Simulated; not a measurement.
# Which band structure is which?

BaZrO₃ and BaHfO₃ in one structure type (Pm3̄m), both computed with LDA. They differ in one element alone, Zr and Hf, which stand in one column of the periodic table. Each panel has its zero at its own valence-band top.

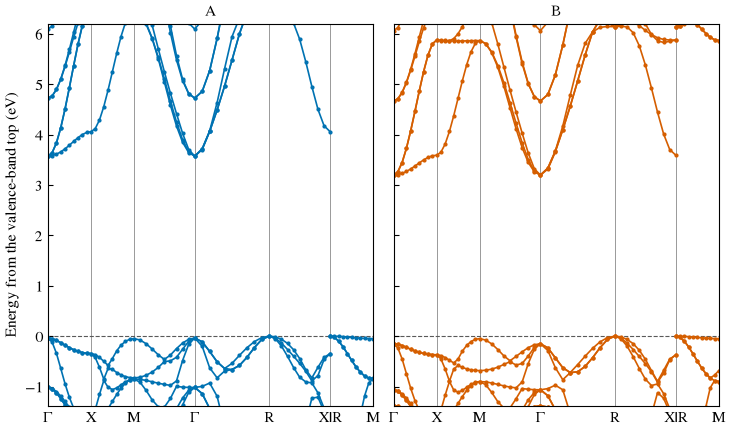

**Which panel shows which compound? The gap rises down the column in these runs.**

A is BaHfO₃ and B is BaZrO₃.

| compound | a (Å) | gap on the path (eV) | kind | valence top | conduction bottom |
| --- | --- | --- | --- | --- | --- |
| BaZrO₃ | 4.15 | 3.20 | indirect | R | Γ |
| BaHfO₃ | 4.12 | 3.57 | indirect | R | Γ |

Both gaps are indirect on this path. Spin–orbit coupling is left out, which matters most for the heaviest of them.

What the underlying runs cost (SCF and bands, LDA, 5 atoms, cutoff 420 eV), on shared hosts:

| formula | k-mesh | hardware | wall time |
| --- | --- | --- | --- |
| BaZrO3 | 8×8×8 | 4 threads of Arm Neoverse V1 | 4.7 s |
| BaHfO3 | 6×6×6 | 4 threads of Arm Neoverse V2 | 2.9 s |
